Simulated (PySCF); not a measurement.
Frequency calculation, with input and output: AcSF

The run: frequency calculation of AcSF. Method and program: RKS-based B3LYP, Ac Stuttgart RSC 1997 with ECP60, S def2-SVP, F def2-SVP; non-relativistic Hamiltonian with a scalar-relativistic core potential; density fitting (PySCF 2.14.0).

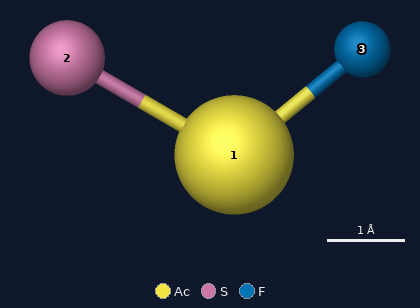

**Figure 1.** The structure as given in the input (ball-and-stick view, seen on its broad side; atoms are numbered from 1 in the order of the input). Sticks mark near contacts.

**Results in brief**

```tsv
quantity	value
outcome	converged
total energy	−873.679087 hartree
HOMO	−5.39 eV
LUMO	−2.79 eV
zero-point energy	0.002364 hartree
dipole moment	8.91 D
wavenumbers, lowest and highest	114 and 527 cm⁻¹
hardware	4 threads of Arm Neoverse V1, 24 GiB of memory available, shared host
wall time	1.8 min (CPU time 5.1 min)
peak memory	1.5 GiB
```

**The input**
```python
from pyscf import gto, scf, dft
mol = gto.M(atom='''
Ac     0.147866     0.225672     0.000000
S     -0.004993    -2.300393     0.000000
F     -1.836277     1.119538     0.000000''',
    basis={'Ac': 'Stuttgart RSC 1997', 'S': 'def2-SVP', 'F': 'def2-SVP'},
    ecp={'Ac': 'Stuttgart RSC 1997'},
    charge=0, spin=0)
mf = dft.RKS(mol, xc='B3LYP')
mf.grids.atom_grid = (75, 302)
mf.grids.prune = None
aux = {'Ac': 'AutoAux', 'S': 'def2-universal-JKFIT', 'F': 'def2-universal-JKFIT'}  # AutoAux: made from the orbital basis by basis_set_exchange (get_aux=1)
mf = mf.density_fit(auxbasis=aux)
mf.conv_tol = 1e-09
mf.diis_space = 10
mf.max_cycle = 60
mf.verbose = 4
mf.kernel()
```

The script is an equivalent of the set-up of the self-consistent field. The run itself was carried out by a driver, which started from the orbitals of the step before it where there was one and computed the further properties.

Run as:
```bash
OMP_NUM_THREADS=4 python axn.py task.json out
```

**Log**
```
init E= -873.679087089691
  HOMO = -0.198039009818987  LUMO = -0.102585167928495  gap/eV = 2.59743
cycle= 1 E= -873.679087089329  delta_E= 3.62e-10  |g|= 3.47e-05  |ddm|= 7.85e-05
  HOMO = -0.198028122474297  LUMO = -0.102588448350531  gap/eV = 2.59705
cycle= 2 E= -873.679087087092  delta_E= 2.24e-09  |g|= 8.53e-05  |ddm|= 0.000192
  HOMO = -0.198036162031463  LUMO = -0.102586194734455  gap/eV = 2.59733
cycle= 3 E= -873.679087089761  delta_E= -2.67e-09  |g|= 2.49e-06  |ddm|= 0.000138
  HOMO = -0.198035998804137  LUMO = -0.102586174995586  gap/eV = 2.59732
cycle= 4 E= -873.679087089763  delta_E= -2.27e-12  |g|= 2.5e-07  |ddm|= 2.39e-06
  HOMO = -0.198035991338775  LUMO = -0.102586148532179  gap/eV = 2.59732
Extra cycle  E= -873.679087089766  delta_E= -3.18e-12  |g|= 3.55e-07  |ddm|= 8.74e-07
converged SCF energy = -873.679087089766
```

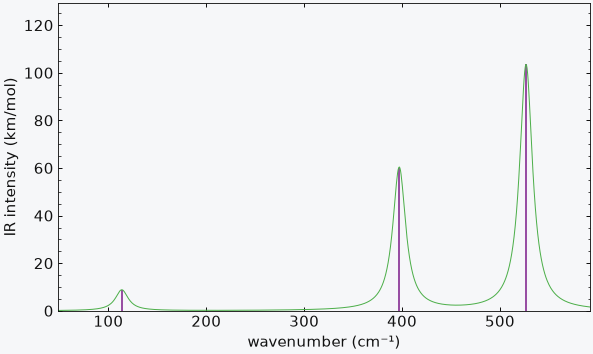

**Figure 2.** Harmonic infrared spectrum, unscaled: sticks (degenerate modes added up, dark ones marked on the axis) with a Lorentzian envelope of 16 cm⁻¹ full width, scaled to the tallest stick. 3 modes from 114 to 527 cm⁻¹, none imaginary. The strongest line is at 527 cm⁻¹ (104 km/mol). All modes, in cm⁻¹ (km/mol): 114 (8.8), 397 (60), 527 (104).

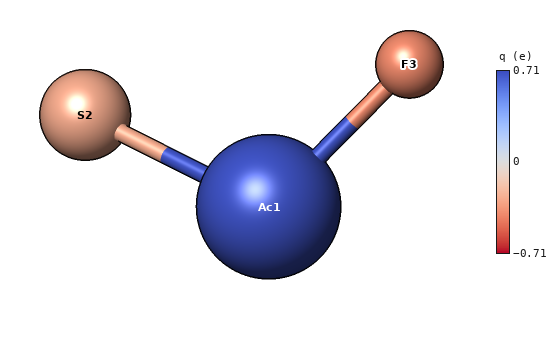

**Figure 3.** Mulliken charges, as the colour of each atom (ball-and-stick view, seen at a tilt; atoms are numbered from 1 in the order of the input). By element: Ac +0.68, S −0.28 and F −0.40 e.
